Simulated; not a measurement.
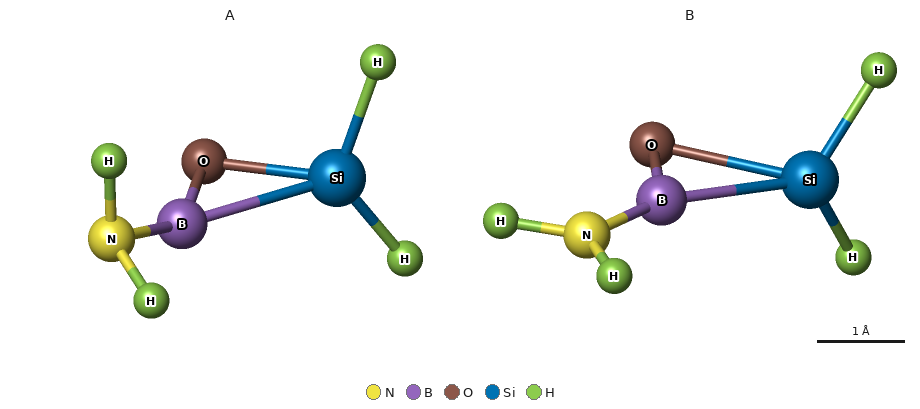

Two geometries of BSiNH4O, drawn at one scale. One is the start of a relaxation, the other its converged end. The picture is a ball-and-stick view, seen from a free direction.

Method: RKS PBE0-D4/6-31G. Settings: no spin polarisation; force threshold 0.015 eV/Å; at most 40 steps.

### Which one is relaxed?

Structure B is the relaxed one. The run was meant to prepare an end point of a later path (torsion) calculation, from a guessed geometry; whether the relaxed structure still is that end point isn't judged here. An H atom moves most after the best rigid fit: 1.16 Å. Largest moves by element: H 1.16 Å, B 0.46 Å, O 0.39 Å, N 0.22 Å, Si 0.17 Å. Among the contacts that change: O–Si 1.639 → 1.895 Å, H–N 1.084 → 1.006 Å, H–Si 1.432 → 1.501 Å, B–O 1.443 → 1.374 Å. Bond angles that change, for instance: H–Si–H 124.5° → 110.4°, O–B–Si 54.2° → 66.7°, B–N–H 110.1° → 122.5°. Among other motions, torsion angles change about B–O by about 40°. Over 9 accepted moves (10 points after the start) the energy falls by 220.5 kJ/mol. Largest force component: 5.2 eV/Å at the start, 0.0099 eV/Å at the end. The line search rejected the trial step at point 8 of the run, counted from 0.

Time and hardware: the PBE0-D4/6-31G relaxation behind this (8 atoms in its input) took 47 s on one thread of Arm Neoverse N1, with a peak memory of 0.15 GiB. Command: `dft run input.yaml --threads 1 --pin off --max-ram 2048MiB --backend cpu --events-out ev --progress --plain --runs-dir out`. The host was shared, and the program was a development build.
